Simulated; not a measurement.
CH5N2 (SMILES N[CH]N) (doublet)

```yaml
atoms:
  - { symbol: N, position_ang: [-0.6415, 0.7002, -0.7928] }
  - { symbol: C, position_ang: [0.1252, 0.3263, 0.3400] }
  - { symbol: N, position_ang: [0.7877, -0.9236, 0.2407] }
  - { symbol: H, position_ang: [-1.3583, 0.0102, -1.0252] }
  - { symbol: H, position_ang: [-1.1120, 1.5894, -0.6367] }
  - { symbol: H, position_ang: [0.7695, 1.1328, 0.7163] }
  - { symbol: H, position_ang: [1.2863, -1.1408, 1.1014] }
  - { symbol: H, position_ang: [0.1431, -1.6945, 0.0563] }
```

Level of theory: UKS B3LYP/def2-SVP.

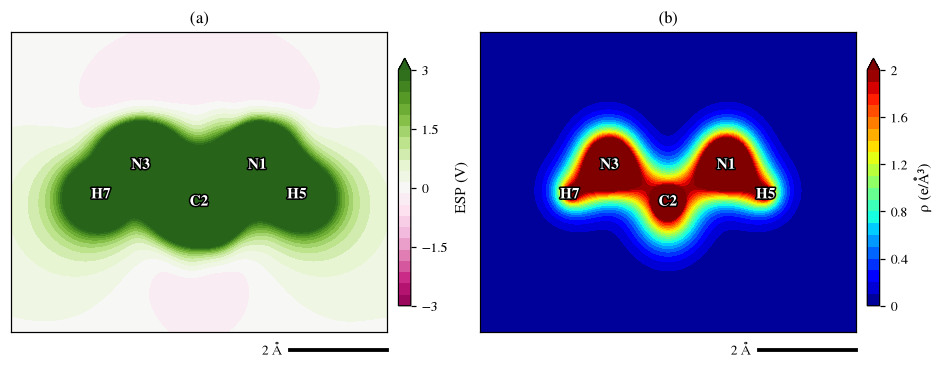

Figure 1. (a) molecular electrostatic potential; (b) total electron density on the plane of atoms N1, C2 and N3.

> What do the fields say about this system?

The section cuts through N, C and H sites.
C–N (1.42 Å): the density is about 2.1 e/Å³ at the midpoint.
N–H (1.02 Å): the density is about 2.8 e/Å³ at the midpoint.
In this plane, outside the dense part of the molecule, the potential is most negative (−0.4 V) near H4 and H8, which lies off the plane.

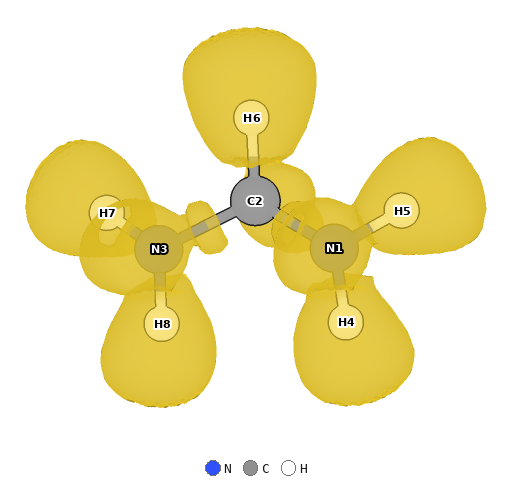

Figure 2. Isosurface of the ELF at 0.8 (yellow), seen at a tilt. Only the valence region is drawn (cores and ρ < 0.01 e/Å³ removed).

> What do the ELF domains correspond to?

At this value the surface marks out one region around a hydrogen nucleus and two joined regions spread over several atoms (H, N), in which their bonds and any lone pairs are merged. Along the contacts the grid gives the following. C–N (1.42 Å): the ELF peaks at about 0.95 between the atoms; a covalent bond. N–H (1.02 Å): the ELF climbs to about 1 towards the hydrogen, as it does in any bond to H: a covalent bond by its length.

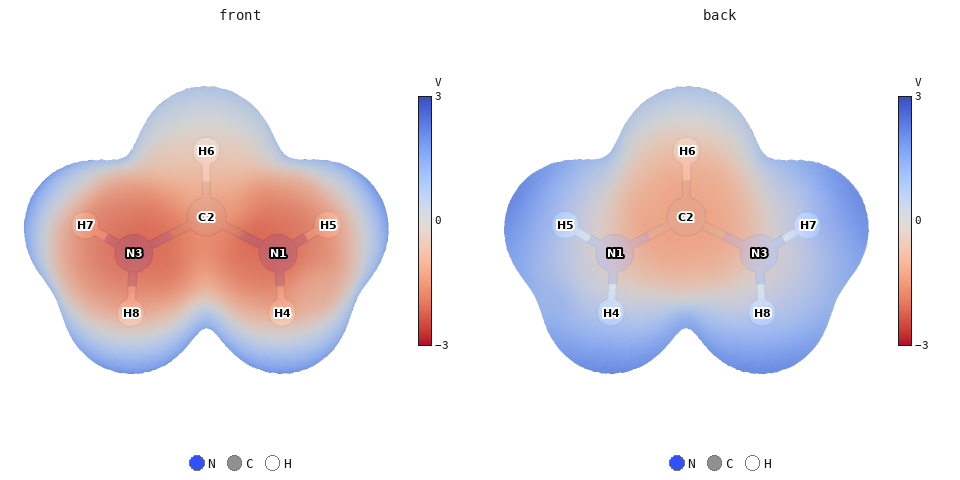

Figure 3. The molecular electrostatic potential painted on the density surface at 0.004 e/bohr³, seen from the front and from behind; the colour scale runs from red (negative) to blue (positive).

> Describe the electrostatic potential map.

The most negative region (about −2.2 V) lies over N1 and N3, the most positive (about +1.9 V) over H4, H5, H7 and H8.

Run time: the B3LYP/def2-SVP relaxation behind this (8 atoms in its input) took 23 s of wall time on one thread of Intel Xeon at 2.7 GHz, with a peak memory of 0.16 GiB. The command was `dft run input.yaml --threads 1 --pin off --max-ram 2048MiB --backend cpu --events-out ev --progress --plain --runs-dir out`. The host was shared with other jobs. The program was a development build.
